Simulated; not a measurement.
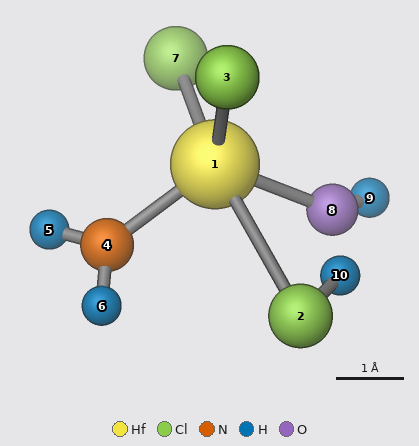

Fig. 1: The structure as given in the input (ball-and-stick view, seen at a tilt; atoms are numbered from 1 in the order of the input). Sticks mark near contacts. Bond lengths as drawn: Cl–H 1.44 Å, Cl–Hf 2.38 to 2.88 Å, Hf–N 2.02 Å, Hf–O 2.07 Å, H–N 1.01 Å and H–O 0.95 Å.

# HfNH4Cl3O: molecular dynamics (part 1 of 5)

The run: molecular dynamics of HfNH4Cl3O. Method and program: RHF/def2-SVP.

It belongs to a series of runs on one base structure; here: dynamics from the highest image of the converged band. Figures and captions count atoms from 1; the log counts them from 0 in places.

**Input**
```yaml
crystal:
  periodic: [false, false, false]
  atoms:
    - { symbol: Hf, position_ang: [0.293846, -0.305267, -0.398591] }
    - { symbol: Cl, position_ang: [1.13753, 0.612163, 2.192846] }
    - { symbol: Cl, position_ang: [2.384156, 0.292714, -1.399713] }
    - { symbol: "N", position_ang: [-1.054856, 1.189874, -0.2733] }
    - { symbol: H, position_ang: [-1.794957, 1.353133, -0.935029] }
    - { symbol: H, position_ang: [-1.08829, 1.89673, 0.44085] }
    - { symbol: Cl, position_ang: [-0.76897, -1.671591, -2.036701] }
    - { symbol: O, position_ang: [0.341529, -1.687183, 1.136871] }
    - { symbol: H, position_ang: [0.126082, -2.594603, 1.29652] }
    - { symbol: H, position_ang: [0.76363, -0.76877, 2.018947] }
basis:
  gaussian: { orbitals: def2-SVP }
hamiltonian:
  xc: hf
md:
  timestep: 0.5
  n_steps: 123
  ensemble: nve
  temperature: 300.0
  initial_velocities: maxwell_boltzmann
  seed: 8021
```

Launched with:
```bash
dft run input.yaml --threads 2 --pin off --max-ram 3072MiB --backend cpu --events-out ev --progress --plain --runs-dir out
```

**What the program printed**
```
Engine: dft, x86_64-unknown-linux-gnu
Functional definition: HF
  exchange = exact_x
  correlation = 0
1378 factors; integrals over basis functions are off by at most 2.1e-4 eV
mean field evaluation 1: about -42372.4192 eV, gradient 4.9e1 eV
mean field evaluation 2: about -42372.5450 eV, gradient 4.9e1 eV
mean field evaluation 4: about -42377.8387 eV, gradient 2.9e0 eV
mean field evaluation 8: about -42377.8899 eV, gradient 1.8e-1 eV
mean field -42377.89004626 eV, -1557.3587344346 hartree, gradient 8.1e-5 eV, S^2 0.000000; 0 other end points of the search recorded, 0 dependent functions left out
the calculation of the forces begins
reference -42377.89004626 eV, -1557.3587344346 hartree; 41, 41 occupied and 93, 93 virtual orbitals, 1378 factors
md step     0: t =     0.00 fs  T =   300.0 K  F+E_penalty+E_count = -42377.89004626 eV  E_kin = 0.310224 eV  conserved = -42377.57982227 eV  (39 SCF iters)
these checks for a lower state are left out or cut short: starts, cluster_reference, orbital_swaps, neighbouring_geometries, increment
1378 factors; integrals over basis functions are off by at most 2.3e-4 eV
mean field evaluation 16: about -42377.8761 eV, gradient 9.3e-1 eV
mean field -42377.87834572 eV, -1557.3583044477 hartree, gradient 8.1e-6 eV, S^2 0.000000; 0 other end points of the search recorded, 0 dependent functions left out
the calculation of the forces begins
reference -42377.87834572 eV, -1557.3583044477 hartree; 41, 41 occupied and 93, 93 virtual orbitals, 1378 factors
md step     1: t =     0.50 fs  T =   289.2 K  F+E_penalty+E_count = -42377.87834572 eV  E_kin = 0.299017 eV  conserved = -42377.57932838 eV  (40 SCF iters)
[... from here on the SCF iterations and repeated set-up lines of each step are left out, up to the last step ...]
md step     2: t =     1.00 fs  T =   261.9 K  F+E_penalty+E_count = -42377.84933050 eV  E_kin = 0.270876 eV  conserved = -42377.57845429 eV  (40 SCF iters)
md step     3: t =     1.50 fs  T =   230.7 K  F+E_penalty+E_count = -42377.81617709 eV  E_kin = 0.238562 eV  conserved = -42377.57761528 eV  (41 SCF iters)
md step     4: t =     2.00 fs  T =   207.6 K  F+E_penalty+E_count = -42377.79182663 eV  E_kin = 0.214695 eV  conserved = -42377.57713120 eV  (40 SCF iters)
md step     5: t =     2.50 fs  T =   199.9 K  F+E_penalty+E_count = -42377.78385867 eV  E_kin = 0.206716 eV  conserved = -42377.57714224 eV  (41 SCF iters)
md step     6: t =     3.00 fs  T =   207.5 K  F+E_penalty+E_count = -42377.79216352 eV  E_kin = 0.214565 eV  conserved = -42377.57759880 eV  (40 SCF iters)
md step     7: t =     3.50 fs  T =   223.7 K  F+E_penalty+E_count = -42377.80964820 eV  E_kin = 0.231332 eV  conserved = -42377.57831600 eV  (41 SCF iters)
md step     8: t =     4.00 fs  T =   238.0 K  F+E_penalty+E_count = -42377.82518438 eV  E_kin = 0.246143 eV  conserved = -42377.57904144 eV  (40 SCF iters)
md step     9: t =     4.50 fs  T =   240.1 K  F+E_penalty+E_count = -42377.82774755 eV  E_kin = 0.248261 eV  conserved = -42377.57948633 eV  (40 SCF iters)
md step    10: t =     5.00 fs  T =   224.1 K  F+E_penalty+E_count = -42377.81108742 eV  E_kin = 0.231720 eV  conserved = -42377.57936713 eV  (40 SCF iters)
md step    11: t =     5.50 fs  T =   192.8 K  F+E_penalty+E_count = -42377.77798886 eV  E_kin = 0.199416 eV  conserved = -42377.57857277 eV  (41 SCF iters)
md step    12: t =     6.00 fs  T =   158.6 K  F+E_penalty+E_count = -42377.74145629 eV  E_kin = 0.164027 eV  conserved = -42377.57742933 eV  (42 SCF iters)
md step    13: t =     6.50 fs  T =   137.8 K  F+E_penalty+E_count = -42377.71923745 eV  E_kin = 0.142539 eV  conserved = -42377.57669823 eV  (41 SCF iters)
md step    14: t =     7.00 fs  T =   140.6 K  F+E_penalty+E_count = -42377.72236481 eV  E_kin = 0.145371 eV  conserved = -42377.57699336 eV  (42 SCF iters)
md step    15: t =     7.50 fs  T =   162.7 K  F+E_penalty+E_count = -42377.74631980 eV  E_kin = 0.168196 eV  conserved = -42377.57812412 eV  (42 SCF iters)
md step    16: t =     8.00 fs  T =   188.2 K  F+E_penalty+E_count = -42377.77387602 eV  E_kin = 0.194625 eV  conserved = -42377.57925130 eV  (40 SCF iters)
md step    17: t =     8.50 fs  T =   200.9 K  F+E_penalty+E_count = -42377.78741159 eV  E_kin = 0.207739 eV  conserved = -42377.57967229 eV  (40 SCF iters)
md step    18: t =     9.00 fs  T =   193.8 K  F+E_penalty+E_count = -42377.77963895 eV  E_kin = 0.200353 eV  conserved = -42377.57928573 eV  (40 SCF iters)
md step    19: t =     9.50 fs  T =   171.4 K  F+E_penalty+E_count = -42377.75565394 eV  E_kin = 0.177202 eV  conserved = -42377.57845208 eV  (40 SCF iters)
md step    20: t =    10.00 fs  T =   145.2 K  F+E_penalty+E_count = -42377.72780618 eV  E_kin = 0.150167 eV  conserved = -42377.57763883 eV  (40 SCF iters)
md step    21: t =    10.50 fs  T =   127.0 K  F+E_penalty+E_count = -42377.70854967 eV  E_kin = 0.131379 eV  conserved = -42377.57717105 eV  (41 SCF iters)
md step    22: t =    11.00 fs  T =   123.9 K  F+E_penalty+E_count = -42377.70524004 eV  E_kin = 0.128089 eV  conserved = -42377.57715093 eV  (42 SCF iters)
md step    23: t =    11.50 fs  T =   136.2 K  F+E_penalty+E_count = -42377.71831882 eV  E_kin = 0.140813 eV  conserved = -42377.57750583 eV  (42 SCF iters)
md step    24: t =    12.00 fs  T =   158.8 K  F+E_penalty+E_count = -42377.74229821 eV  E_kin = 0.164212 eV  conserved = -42377.57808613 eV  (40 SCF iters)
md step    25: t =    12.50 fs  T =   183.2 K  F+E_penalty+E_count = -42377.76812234 eV  E_kin = 0.189394 eV  conserved = -42377.57872878 eV  (41 SCF iters)
md step    26: t =    13.00 fs  T =   199.9 K  F+E_penalty+E_count = -42377.78593041 eV  E_kin = 0.206685 eV  conserved = -42377.57924545 eV  (41 SCF iters)
md step    27: t =    13.50 fs  T =   202.0 K  F+E_penalty+E_count = -42377.78823781 eV  E_kin = 0.208841 eV  conserved = -42377.57939708 eV  (40 SCF iters)
md step    28: t =    14.00 fs  T =   188.3 K  F+E_penalty+E_count = -42377.77366032 eV  E_kin = 0.194681 eV  conserved = -42377.57897966 eV  (40 SCF iters)
md step    29: t =    14.50 fs  T =   165.9 K  F+E_penalty+E_count = -42377.74967184 eV  E_kin = 0.171600 eV  conserved = -42377.57807189 eV  (40 SCF iters)
md step    30: t =    15.00 fs  T =   148.6 K  F+E_penalty+E_count = -42377.73083702 eV  E_kin = 0.153629 eV  conserved = -42377.57720843 eV  (41 SCF iters)
md step    31: t =    15.50 fs  T =   148.4 K  F+E_penalty+E_count = -42377.73052118 eV  E_kin = 0.153454 eV  conserved = -42377.57706742 eV  (41 SCF iters)
md step    32: t =    16.00 fs  T =   167.5 K  F+E_penalty+E_count = -42377.75099696 eV  E_kin = 0.173203 eV  conserved = -42377.57779411 eV  (40 SCF iters)
md step    33: t =    16.50 fs  T =   196.0 K  F+E_penalty+E_count = -42377.78143280 eV  E_kin = 0.202632 eV  conserved = -42377.57880099 eV  (40 SCF iters)
md step    34: t =    17.00 fs  T =   219.6 K  F+E_penalty+E_count = -42377.80641856 eV  E_kin = 0.227056 eV  conserved = -42377.57936295 eV  (40 SCF iters)
md step    35: t =    17.50 fs  T =   229.7 K  F+E_penalty+E_count = -42377.81676450 eV  E_kin = 0.237536 eV  conserved = -42377.57922832 eV  (40 SCF iters)
md step    36: t =    18.00 fs  T =   227.3 K  F+E_penalty+E_count = -42377.81371188 eV  E_kin = 0.235074 eV  conserved = -42377.57863832 eV  (40 SCF iters)
md step    37: t =    18.50 fs  T =   220.2 K  F+E_penalty+E_count = -42377.80574199 eV  E_kin = 0.227748 eV  conserved = -42377.57799387 eV  (41 SCF iters)
md step    38: t =    19.00 fs  T =   217.6 K  F+E_penalty+E_count = -42377.80258718 eV  E_kin = 0.224997 eV  conserved = -42377.57759016 eV  (42 SCF iters)
md step    39: t =    19.50 fs  T =   225.3 K  F+E_penalty+E_count = -42377.81054003 eV  E_kin = 0.233002 eV  conserved = -42377.57753816 eV  (40 SCF iters)
md step    40: t =    20.00 fs  T =   244.4 K  F+E_penalty+E_count = -42377.83050187 eV  E_kin = 0.252698 eV  conserved = -42377.57780401 eV  (42 SCF iters)
md step    41: t =    20.50 fs  T =   270.8 K  F+E_penalty+E_count = -42377.85833800 eV  E_kin = 0.280054 eV  conserved = -42377.57828424 eV  (41 SCF iters)
md step    42: t =    21.00 fs  T =   297.5 K  F+E_penalty+E_count = -42377.88647247 eV  E_kin = 0.307617 eV  conserved = -42377.57885531 eV  (40 SCF iters)
md step    43: t =    21.50 fs  T =   315.8 K  F+E_penalty+E_count = -42377.90596909 eV  E_kin = 0.326602 eV  conserved = -42377.57936679 eV  (40 SCF iters)
md step    44: t =    22.00 fs  T =   318.7 K  F+E_penalty+E_count = -42377.90912671 eV  E_kin = 0.329524 eV  conserved = -42377.57960302 eV  (41 SCF iters)
md step    45: t =    22.50 fs  T =   303.3 K  F+E_penalty+E_count = -42377.89295899 eV  E_kin = 0.313642 eV  conserved = -42377.57931659 eV  (40 SCF iters)
md step    46: t =    23.00 fs  T =   275.0 K  F+E_penalty+E_count = -42377.86279023 eV  E_kin = 0.284357 eV  conserved = -42377.57843331 eV  (41 SCF iters)
md step    47: t =    23.50 fs  T =   247.1 K  F+E_penalty+E_count = -42377.83285764 eV  E_kin = 0.255541 eV  conserved = -42377.57731711 eV  (40 SCF iters)
md step    48: t =    24.00 fs  T =   235.7 K  F+E_penalty+E_count = -42377.82038610 eV  E_kin = 0.243688 eV  conserved = -42377.57669817 eV  (40 SCF iters)
md step    49: t =    24.50 fs  T =   249.2 K  F+E_penalty+E_count = -42377.83472752 eV  E_kin = 0.257660 eV  conserved = -42377.57706718 eV  (41 SCF iters)
md step    50: t =    25.00 fs  T =   282.5 K  F+E_penalty+E_count = -42377.87029885 eV  E_kin = 0.292140 eV  conserved = -42377.57815897 eV  (41 SCF iters)
md step    51: t =    25.50 fs  T =   320.3 K  F+E_penalty+E_count = -42377.91042808 eV  E_kin = 0.331203 eV  conserved = -42377.57922551 eV  (41 SCF iters)
md step    52: t =    26.00 fs  T =   346.8 K  F+E_penalty+E_count = -42377.93836961 eV  E_kin = 0.358654 eV  conserved = -42377.57971532 eV  (40 SCF iters)
md step    53: t =    26.50 fs  T =   354.2 K  F+E_penalty+E_count = -42377.94588030 eV  E_kin = 0.366318 eV  conserved = -42377.57956254 eV  (40 SCF iters)
md step    54: t =    27.00 fs  T =   344.0 K  F+E_penalty+E_count = -42377.93472432 eV  E_kin = 0.355708 eV  conserved = -42377.57901649 eV  (39 SCF iters)
md step    55: t =    27.50 fs  T =   323.7 K  F+E_penalty+E_count = -42377.91315432 eV  E_kin = 0.334775 eV  conserved = -42377.57837959 eV  (40 SCF iters)
md step    56: t =    28.00 fs  T =   303.0 K  F+E_penalty+E_count = -42377.89122050 eV  E_kin = 0.313359 eV  conserved = -42377.57786157 eV  (41 SCF iters)
md step    57: t =    28.50 fs  T =   289.8 K  F+E_penalty+E_count = -42377.87728680 eV  E_kin = 0.299724 eV  conserved = -42377.57756242 eV  (41 SCF iters)
md step    58: t =    29.00 fs  T =   288.8 K  F+E_penalty+E_count = -42377.87619378 eV  E_kin = 0.298658 eV  conserved = -42377.57753552 eV  (41 SCF iters)
md step    59: t =    29.50 fs  T =   300.2 K  F+E_penalty+E_count = -42377.88829337 eV  E_kin = 0.310463 eV  conserved = -42377.57783081 eV  (42 SCF iters)
md step    60: t =    30.00 fs  T =   319.5 K  F+E_penalty+E_count = -42377.90882360 eV  E_kin = 0.330390 eV  conserved = -42377.57843375 eV  (41 SCF iters)
md step    61: t =    30.50 fs  T =   337.8 K  F+E_penalty+E_count = -42377.92847912 eV  E_kin = 0.349333 eV  conserved = -42377.57914639 eV  (40 SCF iters)
md step    62: t =    31.00 fs  T =   345.4 K  F+E_penalty+E_count = -42377.93671146 eV  E_kin = 0.357132 eV  conserved = -42377.57957963 eV  (41 SCF iters)
md step    63: t =    31.50 fs  T =   336.8 K  F+E_penalty+E_count = -42377.92761508 eV  E_kin = 0.348239 eV  conserved = -42377.57937561 eV  (41 SCF iters)
md step    64: t =    32.00 fs  T =   315.6 K  F+E_penalty+E_count = -42377.90495766 eV  E_kin = 0.326388 eV  conserved = -42377.57857009 eV  (41 SCF iters)
md step    65: t =    32.50 fs  T =   293.5 K  F+E_penalty+E_count = -42377.88120998 eV  E_kin = 0.303484 eV  conserved = -42377.57772647 eV  (41 SCF iters)
md step    66: t =    33.00 fs  T =   281.9 K  F+E_penalty+E_count = -42377.86904021 eV  E_kin = 0.291519 eV  conserved = -42377.57752090 eV  (40 SCF iters)
md step    67: t =    33.50 fs  T =   283.7 K  F+E_penalty+E_count = -42377.87148979 eV  E_kin = 0.293404 eV  conserved = -42377.57808531 eV  (41 SCF iters)
md step    68: t =    34.00 fs  T =   291.2 K  F+E_penalty+E_count = -42377.88005864 eV  E_kin = 0.301165 eV  conserved = -42377.57889387 eV  (41 SCF iters)
md step    69: t =    34.50 fs  T =   293.0 K  F+E_penalty+E_count = -42377.88233223 eV  E_kin = 0.303027 eV  conserved = -42377.57930560 eV  (41 SCF iters)
md step    70: t =    35.00 fs  T =   282.9 K  F+E_penalty+E_count = -42377.87156978 eV  E_kin = 0.292493 eV  conserved = -42377.57907652 eV  (41 SCF iters)
md step    71: t =    35.50 fs  T =   263.3 K  F+E_penalty+E_count = -42377.85073315 eV  E_kin = 0.272284 eV  conserved = -42377.57844867 eV  (41 SCF iters)
md step    72: t =    36.00 fs  T =   243.5 K  F+E_penalty+E_count = -42377.82954250 eV  E_kin = 0.251786 eV  conserved = -42377.57775620 eV  (41 SCF iters)
md step    73: t =    36.50 fs  T =   233.2 K  F+E_penalty+E_count = -42377.81850500 eV  E_kin = 0.241107 eV  conserved = -42377.57739768 eV  (42 SCF iters)
md step    74: t =    37.00 fs  T =   237.5 K  F+E_penalty+E_count = -42377.82315581 eV  E_kin = 0.245633 eV  conserved = -42377.57752278 eV  (42 SCF iters)
md step    75: t =    37.50 fs  T =   254.9 K  F+E_penalty+E_count = -42377.84164033 eV  E_kin = 0.263590 eV  conserved = -42377.57805055 eV  (41 SCF iters)
md step    76: t =    38.00 fs  T =   277.6 K  F+E_penalty+E_count = -42377.86583602 eV  E_kin = 0.287080 eV  conserved = -42377.57875649 eV  (40 SCF iters)
md step    77: t =    38.50 fs  T =   295.4 K  F+E_penalty+E_count = -42377.88482019 eV  E_kin = 0.305441 eV  conserved = -42377.57937957 eV  (41 SCF iters)
md step    78: t =    39.00 fs  T =   299.2 K  F+E_penalty+E_count = -42377.88904607 eV  E_kin = 0.309359 eV  conserved = -42377.57968722 eV  (41 SCF iters)
md step    79: t =    39.50 fs  T =   284.9 K  F+E_penalty+E_count = -42377.87411235 eV  E_kin = 0.294602 eV  conserved = -42377.57951046 eV  (40 SCF iters)
md step    80: t =    40.00 fs  T =   255.9 K  F+E_penalty+E_count = -42377.84340206 eV  E_kin = 0.264594 eV  conserved = -42377.57880781 eV  (42 SCF iters)
md step    81: t =    40.50 fs  T =   223.1 K  F+E_penalty+E_count = -42377.80849126 eV  E_kin = 0.230710 eV  conserved = -42377.57778159 eV  (40 SCF iters)
md step    82: t =    41.00 fs  T =   201.8 K  F+E_penalty+E_count = -42377.78563054 eV  E_kin = 0.208685 eV  conserved = -42377.57694600 eV  (41 SCF iters)
md step    83: t =    41.50 fs  T =   203.8 K  F+E_penalty+E_count = -42377.78765248 eV  E_kin = 0.210740 eV  conserved = -42377.57691213 eV  (41 SCF iters)
md step    84: t =    42.00 fs  T =   229.2 K  F+E_penalty+E_count = -42377.81489407 eV  E_kin = 0.237030 eV  conserved = -42377.57786441 eV  (40 SCF iters)
md step    85: t =    42.50 fs  T =   264.4 K  F+E_penalty+E_count = -42377.85270594 eV  E_kin = 0.273445 eV  conserved = -42377.57926065 eV  (41 SCF iters)
md step    86: t =    43.00 fs  T =   289.5 K  F+E_penalty+E_count = -42377.87957986 eV  E_kin = 0.299354 eV  conserved = -42377.58022553 eV  (41 SCF iters)
md step    87: t =    43.50 fs  T =   290.1 K  F+E_penalty+E_count = -42377.88023991 eV  E_kin = 0.300008 eV  conserved = -42377.58023222 eV  (41 SCF iters)
md step    88: t =    44.00 fs  T =   265.4 K  F+E_penalty+E_count = -42377.85384587 eV  E_kin = 0.274465 eV  conserved = -42377.57938081 eV  (40 SCF iters)
md step    89: t =    44.50 fs  T =   226.9 K  F+E_penalty+E_count = -42377.81286897 eV  E_kin = 0.234678 eV  conserved = -42377.57819049 eV  (40 SCF iters)
md step    90: t =    45.00 fs  T =   191.6 K  F+E_penalty+E_count = -42377.77537222 eV  E_kin = 0.198142 eV  conserved = -42377.57722999 eV  (42 SCF iters)
md step    91: t =    45.50 fs  T =   173.5 K  F+E_penalty+E_count = -42377.75623032 eV  E_kin = 0.179391 eV  conserved = -42377.57683887 eV  (42 SCF iters)
md step    92: t =    46.00 fs  T =   178.5 K  F+E_penalty+E_count = -42377.76166850 eV  E_kin = 0.184622 eV  conserved = -42377.57704613 eV  (41 SCF iters)
md step    93: t =    46.50 fs  T =   203.9 K  F+E_penalty+E_count = -42377.78854639 eV  E_kin = 0.210877 eV  conserved = -42377.57766959 eV  (42 SCF iters)
md step    94: t =    47.00 fs  T =   240.4 K  F+E_penalty+E_count = -42377.82704002 eV  E_kin = 0.248569 eV  conserved = -42377.57847119 eV  (41 SCF iters)
md step    95: t =    47.50 fs  T =   275.8 K  F+E_penalty+E_count = -42377.86445986 eV  E_kin = 0.285229 eV  conserved = -42377.57923108 eV  (41 SCF iters)
md step    96: t =    48.00 fs  T =   299.0 K  F+E_penalty+E_count = -42377.88896792 eV  E_kin = 0.309236 eV  conserved = -42377.57973174 eV  (41 SCF iters)
md step    97: t =    48.50 fs  T =   303.1 K  F+E_penalty+E_count = -42377.89319084 eV  E_kin = 0.313438 eV  conserved = -42377.57975255 eV  (41 SCF iters)
md step    98: t =    49.00 fs  T =   288.6 K  F+E_penalty+E_count = -42377.87757052 eV  E_kin = 0.298391 eV  conserved = -42377.57917920 eV  (40 SCF iters)
md step    99: t =    49.50 fs  T =   264.5 K  F+E_penalty+E_count = -42377.85172520 eV  E_kin = 0.273522 eV  conserved = -42377.57820276 eV  (40 SCF iters)
md step   100: t =    50.00 fs  T =   245.4 K  F+E_penalty+E_count = -42377.83108393 eV  E_kin = 0.253715 eV  conserved = -42377.57736926 eV  (42 SCF iters)
md step   101: t =    50.50 fs  T =   243.0 K  F+E_penalty+E_count = -42377.82851524 eV  E_kin = 0.251277 eV  conserved = -42377.57723788 eV  (43 SCF iters)
md step   102: t =    51.00 fs  T =   259.4 K  F+E_penalty+E_count = -42377.84611956 eV  E_kin = 0.268236 eV  conserved = -42377.57788366 eV  (41 SCF iters)
md step   103: t =    51.50 fs  T =   285.6 K  F+E_penalty+E_count = -42377.87415242 eV  E_kin = 0.295362 eV  conserved = -42377.57879085 eV  (41 SCF iters)
md step   104: t =    52.00 fs  T =   308.3 K  F+E_penalty+E_count = -42377.89826578 eV  E_kin = 0.318843 eV  conserved = -42377.57942290 eV  (41 SCF iters)
md step   105: t =    52.50 fs  T =   318.1 K  F+E_penalty+E_count = -42377.90840346 eV  E_kin = 0.328951 eV  conserved = -42377.57945196 eV  (41 SCF iters)
md step   106: t =    53.00 fs  T =   313.9 K  F+E_penalty+E_count = -42377.90357585 eV  E_kin = 0.324581 eV  conserved = -42377.57899451 eV  (40 SCF iters)
md step   107: t =    53.50 fs  T =   301.6 K  F+E_penalty+E_count = -42377.89027404 eV  E_kin = 0.311871 eV  conserved = -42377.57840291 eV  (40 SCF iters)
md step   108: t =    54.00 fs  T =   289.4 K  F+E_penalty+E_count = -42377.87723230 eV  E_kin = 0.299232 eV  conserved = -42377.57800021 eV  (41 SCF iters)
md step   109: t =    54.50 fs  T =   283.0 K  F+E_penalty+E_count = -42377.87049768 eV  E_kin = 0.292596 eV  conserved = -42377.57790144 eV  (42 SCF iters)
md step   110: t =    55.00 fs  T =   283.8 K  F+E_penalty+E_count = -42377.87153100 eV  E_kin = 0.293505 eV  conserved = -42377.57802642 eV  (42 SCF iters)
md step   111: t =    55.50 fs  T =   290.1 K  F+E_penalty+E_count = -42377.87827300 eV  E_kin = 0.300034 eV  conserved = -42377.57823868 eV  (41 SCF iters)
md step   112: t =    56.00 fs  T =   298.6 K  F+E_penalty+E_count = -42377.88721831 eV  E_kin = 0.308767 eV  conserved = -42377.57845115 eV  (40 SCF iters)
md step   113: t =    56.50 fs  T =   305.9 K  F+E_penalty+E_count = -42377.89490732 eV  E_kin = 0.316288 eV  conserved = -42377.57861882 eV  (41 SCF iters)
md step   114: t =    57.00 fs  T =   309.6 K  F+E_penalty+E_count = -42377.89882373 eV  E_kin = 0.320152 eV  conserved = -42377.57867197 eV  (40 SCF iters)
md step   115: t =    57.50 fs  T =   309.5 K  F+E_penalty+E_count = -42377.89853568 eV  E_kin = 0.320027 eV  conserved = -42377.57850918 eV  (41 SCF iters)
md step   116: t =    58.00 fs  T =   308.4 K  F+E_penalty+E_count = -42377.89702668 eV  E_kin = 0.318893 eV  conserved = -42377.57813340 eV  (41 SCF iters)
md step   117: t =    58.50 fs  T =   311.8 K  F+E_penalty+E_count = -42377.90027404 eV  E_kin = 0.322465 eV  conserved = -42377.57780886 eV  (40 SCF iters)
md step   118: t =    59.00 fs  T =   324.1 K  F+E_penalty+E_count = -42377.91311468 eV  E_kin = 0.335173 eV  conserved = -42377.57794179 eV  (42 SCF iters)
md step   119: t =    59.50 fs  T =   343.1 K  F+E_penalty+E_count = -42377.93343041 eV  E_kin = 0.354789 eV  conserved = -42377.57864093 eV  (40 SCF iters)
md step   120: t =    60.00 fs  T =   359.1 K  F+E_penalty+E_count = -42377.95084290 eV  E_kin = 0.371376 eV  conserved = -42377.57946694 eV  (41 SCF iters)
```

Timing: the run behind this (10 atoms in its input) took 7.2 min of wall time on 2 threads of Intel Xeon Platinum 8259CL (Skylake/Cascade Lake), with a peak memory of 0.36 GiB. The host was shared, so the time is rough. The program was a development build.
